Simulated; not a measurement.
## Run report: CHClFNOSi (charge +1), geometry relaxation

The run: geometry relaxation of CHClFNOSi, charge +1, multiplicity 2. Method and program: B3LYP/def2-SVP, UKS.

The geometry comes from this level: PBE0-D4/def2-TZVP. Figures and captions count atoms from 1; the log counts them from 0 in places.

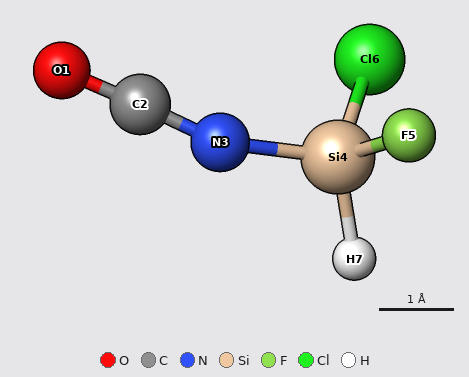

*The structure as given in the input (ball-and-stick view, seen at a tilt; atoms are numbered from 1 in the order of the input).*

Bond lengths as drawn: Cl–Si 2.03 Å, C–N 1.20 Å, C–O 1.16 Å, F–Si 1.58 Å, H–Si 1.47 Å and N–Si 1.69 Å.

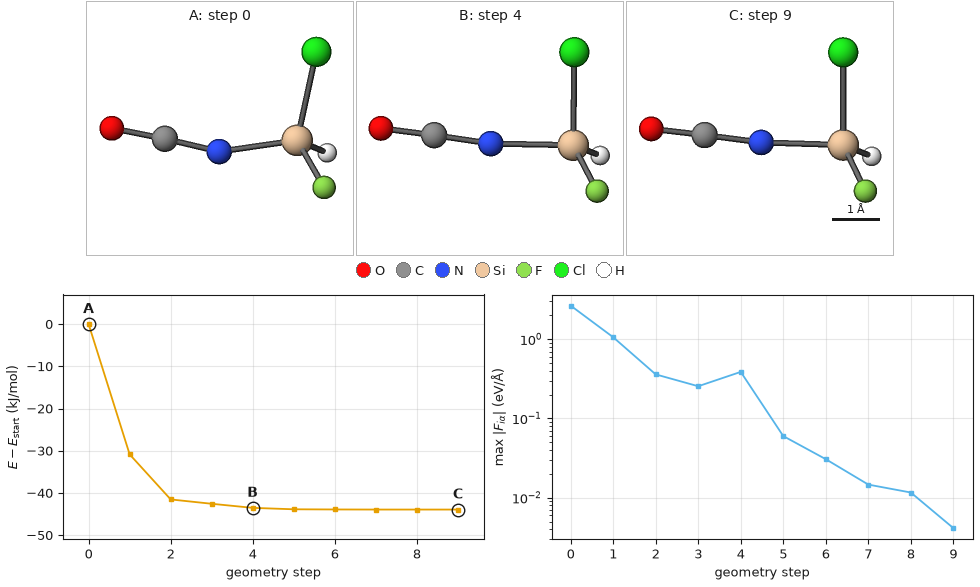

*Frames of the relaxation (ball-and-stick view, seen at a tilt) above the curves, on which the letters mark them (the first geometry is step 0 here and step 1 in the log).*

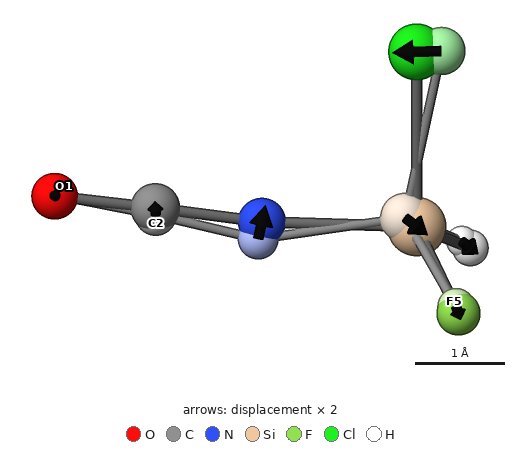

*Start (faint) and end (solid) with the displacements as black arrows, magnified 2 times (ball-and-stick view, seen at a tilt). The two geometries are laid on each other by the best rigid fit.*

After 9 geometry steps the energy has fallen by 43.9 kJ/mol. The largest force component goes from 2.7 to 0.0041 eV/Å. Cl6 moves most after the best rigid fit: 0.28 Å. Largest moves by element: Cl 0.28 Å, N 0.20 Å, Si 0.17 Å, H 0.14 Å, F 0.09 Å, C 0.08 Å. Among the contacts that change: N3–Si4 1.686 → 1.755 Å, Si4–Cl6 2.029 → 2.084 Å, C2–N3 1.198 → 1.225 Å, O1–C2 1.159 → 1.153 Å. Among the angles that change: N3–Si4–Cl6 110.5° → 88.7°, C2–N3–Si4 156.6° → 170.3°, F5–Si4–H7 109.0° → 115.0°. (Atoms are counted from 1 in the order of the input.)

The input that produced these results follows, with the program's output.

### Input
```yaml
crystal:
  periodic: [false, false, false]
  atoms:
    - {symbol: O, position_ang: [0.815200, -2.357500, 1.658700]}
    - {symbol: C, position_ang: [0.512200, -1.559700, 0.874600]}
    - {symbol: "N", position_ang: [0.199300, -0.771000, 0.028300]}
    - {symbol: Si, position_ang: [-0.274200, 0.722000, -0.596700]}
    - {symbol: F, position_ang: [0.917700, 1.292700, -1.464400]}
    - {symbol: Cl, position_ang: [-0.652900, 2.033600, 0.904000]}
    - {symbol: H, position_ang: [-1.456100, 0.571700, -1.450200]}
basis:
  gaussian:
    orbitals: def2-SVP
total_charge: 1
magnetization:
  spin_polarized: true
  initial_magnetization: 1
hamiltonian:
  xc: {name: B3LYP}
relax: {}
```

Command:
```bash
dft run molecule.yaml --threads 1 --pin off --max-ram 3480MiB --events-out events.jsonl --progress --plain --runs-dir runs
```

### The program's output
```
The last accepted step is kept in runs//last_step.txt (removed where the run ends without a failure and the disk answers)
Functional definition: B3LYP
  name "B3LYP"
  parameter a0 = 0.2
  parameter ax = 0.72
  parameter ac = 0.81
  exchange = (1 - a0 - ax)*slater_x + ax*b88_x + a0*exact_x
  correlation = (1 - ac)*vwn_rpa_c + ac*lyp_c
994 factors; integrals over basis functions are off by at most 3.2e-4 eV
mean field evaluation 1: about -27674.8028 eV, gradient 6.0e1 eV
mean field evaluation 2: about -27634.9220 eV, gradient 1.1e2 eV
mean field evaluation 4: about -27683.7985 eV, gradient 2.9e1 eV
mean field evaluation 8: about -27688.6087 eV, gradient 3.3e0 eV
mean field evaluation 16: about -27688.7819 eV, gradient 2.7e-1 eV
mean field evaluation 32: about -27688.8205 eV, gradient 1.4e-5 eV
mean field evaluation 64: about -27688.7344 eV, gradient 9.1e-1 eV
mean field -27688.82052715 eV, -1017.5453862160 hartree, gradient 3.0e-6 eV, S^2 0.760700; 6 other end points of the search recorded, 0 dependent functions left out
the calculation of the forces begins
reference -27688.82073853 eV, -1017.5453939840 hartree; 31, 30 occupied and 66, 67 virtual orbitals, 994 factors
relax step   1: F+E_penalty+E_count = -27688.82052715 eV  Δ(F+E_penalty+E_count) = +0.000e0 eV  max|allowed force component| = 2.659e0 eV/Å  Δτ_max = 0.0000 Å  (214 SCF iters, accepted)
these checks for a lower state are left out or cut short: starts, cluster_reference, orbital_swaps, neighbouring_geometries, increment
994 factors; integrals over basis functions are off by at most 3.5e-4 eV
mean field -27689.14024709 eV, -1017.5571357073 hartree, gradient 1.2e-5 eV, S^2 0.760151; 0 other end points of the search recorded, 0 dependent functions left out
the calculation of the forces begins
reference -27689.14046080 eV, -1017.5571435608 hartree; 31, 30 occupied and 66, 67 virtual orbitals, 994 factors
relax step   2: F+E_penalty+E_count = -27689.14024709 eV  Δ(F+E_penalty+E_count) = -3.197e-1 eV  max|allowed force component| = 1.061e0 eV/Å  Δτ_max = 0.1855 Å  (66 SCF iters, accepted)
these checks for a lower state are left out or cut short: starts, cluster_reference, orbital_swaps, neighbouring_geometries, increment
994 factors; integrals over basis functions are off by at most 3.7e-4 eV
mean field -27689.25085102 eV, -1017.5612003268 hartree, gradient 1.3e-5 eV, S^2 0.758870; 0 other end points of the search recorded, 0 dependent functions left out
the calculation of the forces begins
reference -27689.25106398 eV, -1017.5612081529 hartree; 31, 30 occupied and 66, 67 virtual orbitals, 994 factors
relax step   3: F+E_penalty+E_count = -27689.25085102 eV  Δ(F+E_penalty+E_count) = -1.106e-1 eV  max|allowed force component| = 3.602e-1 eV/Å  Δτ_max = 0.1969 Å  (49 SCF iters, accepted)
these checks for a lower state are left out or cut short: starts, cluster_reference, orbital_swaps, neighbouring_geometries, increment
994 factors; integrals over basis functions are off by at most 3.7e-4 eV
mean field evaluation 96: about -27689.2615 eV, gradient 2.2e-4 eV
mean field -27689.26151407 eV, -1017.5615921866 hartree, gradient 2.7e-5 eV, S^2 0.758961; 0 other end points of the search recorded, 0 dependent functions left out
the calculation of the forces begins
reference -27689.26172713 eV, -1017.5616000162 hartree; 31, 30 occupied and 66, 67 virtual orbitals, 994 factors
relax step   4: F+E_penalty+E_count = -27689.26151407 eV  Δ(F+E_penalty+E_count) = -1.066e-2 eV  max|allowed force component| = 2.552e-1 eV/Å  Δτ_max = 0.0182 Å  (47 SCF iters, accepted)
these checks for a lower state are left out or cut short: starts, cluster_reference, orbital_swaps, neighbouring_geometries, increment
994 factors; integrals over basis functions are off by at most 3.5e-4 eV
mean field -27689.27153832 eV, -1017.5619605710 hartree, gradient 2.7e-5 eV, S^2 0.758962; 0 other end points of the search recorded, 0 dependent functions left out
the calculation of the forces begins
reference -27689.27175169 eV, -1017.5619684123 hartree; 31, 30 occupied and 66, 67 virtual orbitals, 994 factors
relax step   5: F+E_penalty+E_count = -27689.27153832 eV  Δ(F+E_penalty+E_count) = -1.002e-2 eV  max|allowed force component| = 3.873e-1 eV/Å  Δτ_max = 0.1180 Å  (44 SCF iters, accepted)
these checks for a lower state are left out or cut short: starts, cluster_reference, orbital_swaps, neighbouring_geometries, increment
994 factors; integrals over basis functions are off by at most 3.5e-4 eV
mean field -27689.27505313 eV, -1017.5620897377 hartree, gradient 2.2e-5 eV, S^2 0.759131; 0 other end points of the search recorded, 0 dependent functions left out
the calculation of the forces begins
reference -27689.27526643 eV, -1017.5620975763 hartree; 31, 30 occupied and 66, 67 virtual orbitals, 994 factors
relax step   6: F+E_penalty+E_count = -27689.27505313 eV  Δ(F+E_penalty+E_count) = -3.515e-3 eV  max|allowed force component| = 5.994e-2 eV/Å  Δτ_max = 0.0180 Å  (48 SCF iters, accepted)
these checks for a lower state are left out or cut short: starts, cluster_reference, orbital_swaps, neighbouring_geometries, increment
994 factors; integrals over basis functions are off by at most 3.5e-4 eV
mean field -27689.27547841 eV, -1017.5621053664 hartree, gradient 2.6e-5 eV, S^2 0.759053; 0 other end points of the search recorded, 0 dependent functions left out
the calculation of the forces begins
reference -27689.27569182 eV, -1017.5621132093 hartree; 31, 30 occupied and 66, 67 virtual orbitals, 994 factors
relax step   7: F+E_penalty+E_count = -27689.27547841 eV  Δ(F+E_penalty+E_count) = -4.253e-4 eV  max|allowed force component| = 3.062e-2 eV/Å  Δτ_max = 0.0203 Å  (47 SCF iters, accepted)
these checks for a lower state are left out or cut short: starts, cluster_reference, orbital_swaps, neighbouring_geometries, increment
994 factors; integrals over basis functions are off by at most 3.4e-4 eV
mean field -27689.27569143 eV, -1017.5621131948 hartree, gradient 2.4e-5 eV, S^2 0.759027; 0 other end points of the search recorded, 0 dependent functions left out
the calculation of the forces begins
reference -27689.27590487 eV, -1017.5621210387 hartree; 31, 30 occupied and 66, 67 virtual orbitals, 994 factors
relax step   8: F+E_penalty+E_count = -27689.27569143 eV  Δ(F+E_penalty+E_count) = -2.130e-4 eV  max|allowed force component| = 1.463e-2 eV/Å  Δτ_max = 0.0153 Å  (48 SCF iters, accepted)
these checks for a lower state are left out or cut short: starts, cluster_reference, orbital_swaps, neighbouring_geometries, increment
994 factors; integrals over basis functions are off by at most 3.4e-4 eV
mean field evaluation 128: about -27689.2751 eV, gradient 3.5e-1 eV
mean field -27689.27570701 eV, -1017.5621137674 hartree, gradient 1.7e-5 eV, S^2 0.759021; 0 other end points of the search recorded, 0 dependent functions left out
the calculation of the forces begins
reference -27689.27592046 eV, -1017.5621216115 hartree; 31, 30 occupied and 66, 67 virtual orbitals, 994 factors
relax step   9: F+E_penalty+E_count = -27689.27570701 eV  Δ(F+E_penalty+E_count) = -1.558e-5 eV  max|allowed force component| = 1.161e-2 eV/Å  Δτ_max = 0.0051 Å  (41 SCF iters, accepted)
these checks for a lower state are left out or cut short: starts, cluster_reference, orbital_swaps, neighbouring_geometries, increment
994 factors; integrals over basis functions are off by at most 3.4e-4 eV
mean field -27689.27570726 eV, -1017.5621137765 hartree, gradient 1.2e-5 eV, S^2 0.759006; 0 other end points of the search recorded, 0 dependent functions left out
the calculation of the forces begins
reference -27689.27592070 eV, -1017.5621216204 hartree; 31, 30 occupied and 66, 67 virtual orbitals, 994 factors
relax step  10: F+E_penalty+E_count = -27689.27570726 eV  Δ(F+E_penalty+E_count) = -2.483e-7 eV  max|allowed force component| = 4.130e-3 eV/Å  Δτ_max = 0.0027 Å  (40 SCF iters, accepted)
994 factors; integrals over basis functions are off by at most 3.4e-4 eV
mean field evaluation 160: about -27689.2757 eV, gradient 2.2e-3 eV
mean field -27689.27570726 eV, -1017.5621137765 hartree, gradient 1.2e-5 eV, S^2 0.759006; 5 other end points of the search recorded, 0 dependent functions left out
the calculation of the forces begins
reference -27689.27592070 eV, -1017.5621216204 hartree; 31, 30 occupied and 66, 67 virtual orbitals, 994 factors
Total energy: -27689.27592070 eV, -1017.5621216204 hartree
Atom 0 at     0.856087    -2.352291     1.666674 Å, force    -0.001053     0.003397    -0.002827 eV/Å
Atom 1 at     0.504062    -1.520226     0.950704 Å, force    -0.000082    -0.002059     0.003264 eV/Å
Atom 2 at     0.117527    -0.656975     0.172089 Å, force     0.000523     0.000876    -0.004029 eV/Å
Atom 3 at    -0.307656     0.770341    -0.756848 Å, force     0.001323    -0.002185     0.004130 eV/Å
Atom 4 at     0.966881     1.296175    -1.538345 Å, force     0.000163    -0.000807    -0.001832 eV/Å
Atom 5 at    -0.572436     1.800726     1.035357 Å, force    -0.001040     0.001091     0.002042 eV/Å
Atom 6 at    -1.503265     0.594050    -1.575331 Å, force     0.000167    -0.000314    -0.000748 eV/Å
Dipole moment:    -0.359099    -0.270022    -0.048824 e Å
```

### Trajectory as extended XYZ (Å, eV, eV/Å), 10 frames, from step=1 to step=10
```
7
Properties=species:S:1:pos:R:3:forces:R:3 step=1 energy=-27688.82053
O     0.8152   -2.3575    1.6587   -0.0402   0.0956  -0.0923
C     0.5122   -1.5597    0.8746    0.7774  -1.9278   1.6134
N     0.1993   -0.7710    0.0283   -0.1344   0.3509  -0.0092
Si   -0.2742    0.7220   -0.5967   -1.1081   1.2688  -2.6588
F     0.9177    1.2927   -1.4644    0.6165   0.0933  -0.0639
Cl   -0.6529    2.0336    0.9040   -0.0236   0.1991   1.0169
H    -1.4561    0.5717   -1.4502   -0.0876  -0.0799   0.1938
7
Properties=species:S:1:pos:R:3:forces:R:3 step=2 energy=-27689.14025
O     0.8104   -2.3172    1.7046   -0.1101   0.3051  -0.2749
C     0.5082   -1.5326    0.9091    0.2924  -0.7714   0.3976
N     0.1907   -0.7445    0.0316   -0.0276  -0.0666   0.8346
Si   -0.3014    0.7352   -0.6960   -0.2655   0.9604  -1.0609
F     0.9467    1.3097   -1.4938   -0.0042   0.0156   0.0323
Cl   -0.5931    1.9022    1.0206    0.0974  -0.4521  -0.0453
H    -1.5002    0.5790   -1.5218    0.0176   0.0091   0.1164
7
Properties=species:S:1:pos:R:3:forces:R:3 step=3 energy=-27689.25085
O     0.8032   -2.2850    1.7339    0.0133  -0.0116   0.0783
C     0.4992   -1.4989    0.9497   -0.0086  -0.0087  -0.3342
N     0.1771   -0.7012    0.0714   -0.0881   0.0800   0.3602
Si   -0.3094    0.7604   -0.7797    0.3301   0.1453   0.2707
F     0.9642    1.3313   -1.5417   -0.2654  -0.0425   0.0325
Cl   -0.5440    1.7220    1.0829    0.0235  -0.1867  -0.3423
H    -1.5291    0.6033   -1.5621   -0.0048   0.0241  -0.0652
7
Properties=species:S:1:pos:R:3:forces:R:3 step=4 energy=-27689.26151
O     0.8073   -2.2958    1.7302   -0.0067   0.0258   0.0330
C     0.4994   -1.5023    0.9540    0.0206  -0.0568  -0.2401
N     0.1730   -0.6947    0.0878   -0.0678   0.0897   0.2552
Si   -0.3044    0.7654   -0.7750    0.1638   0.0304   0.1135
F     0.9579    1.3316   -1.5537   -0.1467  -0.0250   0.0420
Cl   -0.5498    1.7183    1.0743    0.0217  -0.0660  -0.1685
H    -1.5223    0.6094   -1.5633    0.0150   0.0020  -0.0352
7
Properties=species:S:1:pos:R:3:forces:R:3 step=5 energy=-27689.27154
O     0.8141   -2.3745    1.6693    0.1301  -0.3514   0.3076
C     0.5057   -1.5312    0.9535   -0.1272   0.3873  -0.3394
N     0.1741   -0.6506    0.1678   -0.0535   0.1393  -0.0334
Si   -0.2981    0.7720   -0.7581    0.0631  -0.0192   0.1839
F     0.9541    1.3256   -1.5574   -0.0373  -0.0360   0.0228
Cl   -0.5828    1.8208    1.0261    0.0500  -0.0968  -0.0712
H    -1.5061    0.5697   -1.5469   -0.0252  -0.0232  -0.0704
7
Properties=species:S:1:pos:R:3:forces:R:3 step=6 energy=-27689.27505
O     0.8252   -2.3652    1.6678   -0.0101   0.0362  -0.0298
C     0.5043   -1.5217    0.9495    0.0274  -0.0599   0.0502
N     0.1584   -0.6448    0.1685   -0.0218  -0.0103   0.0159
Si   -0.3044    0.7730   -0.7547    0.0161   0.0007  -0.0508
F     0.9574    1.3110   -1.5481   -0.0075   0.0124  -0.0116
Cl   -0.5745    1.8056    1.0310   -0.0007   0.0190   0.0440
H    -1.5051    0.5738   -1.5596   -0.0033   0.0019  -0.0179
7
Properties=species:S:1:pos:R:3:forces:R:3 step=7 energy=-27689.27548
O     0.8417   -2.3571    1.6698   -0.0004  -0.0036   0.0014
C     0.5047   -1.5214    0.9507    0.0115  -0.0078   0.0084
N     0.1396   -0.6526    0.1686   -0.0306   0.0120  -0.0074
Si   -0.3071    0.7706   -0.7570    0.0044  -0.0091   0.0058
F     0.9621    1.3023   -1.5419    0.0114   0.0134  -0.0235
Cl   -0.5736    1.8008    1.0335   -0.0013   0.0046   0.0191
H    -1.5062    0.5891   -1.5694    0.0050  -0.0095  -0.0040
7
Properties=species:S:1:pos:R:3:forces:R:3 step=8 energy=-27689.27569
O     0.8507   -2.3543    1.6677   -0.0026   0.0001  -0.0023
C     0.5038   -1.5210    0.9507    0.0003   0.0146  -0.0080
N     0.1247   -0.6553    0.1709   -0.0007  -0.0086   0.0079
Si   -0.3070    0.7714   -0.7567   -0.0038  -0.0132   0.0062
F     0.9648    1.2995   -1.5406    0.0051   0.0040  -0.0053
Cl   -0.5723    1.8012    1.0354   -0.0003   0.0006   0.0018
H    -1.5035    0.5903   -1.5731    0.0019   0.0024  -0.0003
7
Properties=species:S:1:pos:R:3:forces:R:3 step=9 energy=-27689.27571
O     0.8541   -2.3525    1.6674   -0.0003   0.0039  -0.0030
C     0.5041   -1.5202    0.9506    0.0028  -0.0116   0.0091
N     0.1200   -0.6570    0.1710   -0.0034   0.0110  -0.0064
Si   -0.3073    0.7706   -0.7566    0.0018  -0.0028   0.0011
F     0.9661    1.2971   -1.5395    0.0007   0.0006   0.0008
Cl   -0.5727    1.8005    1.0358    0.0010  -0.0008  -0.0001
H    -1.5031    0.5933   -1.5744   -0.0026  -0.0003  -0.0016
7
Properties=species:S:1:pos:R:3:forces:R:3 step=10 energy=-27689.27571
O     0.8561   -2.3523    1.6667   -0.0011   0.0034  -0.0028
C     0.5041   -1.5202    0.9507   -0.0001  -0.0021   0.0033
N     0.1175   -0.6570    0.1721    0.0005   0.0009  -0.0040
Si   -0.3077    0.7703   -0.7568    0.0013  -0.0022   0.0041
F     0.9669    1.2962   -1.5383    0.0002  -0.0008  -0.0018
Cl   -0.5724    1.8007    1.0354   -0.0010   0.0011   0.0020
H    -1.5033    0.5940   -1.5753    0.0002  -0.0003  -0.0007
```

### Key numbers

```tsv
quantity	value
outcome	converged
total energy	−1017.562122 hartree
basis functions	97
largest force	0.005 eV/Å
⟨S²⟩	0.759
SCF solution under orbital rotations	stable
hardware	1 thread of Arm Neoverse V1, 24 GiB of memory available, shared host
wall time	2 min
peak memory	0.31 GiB
```
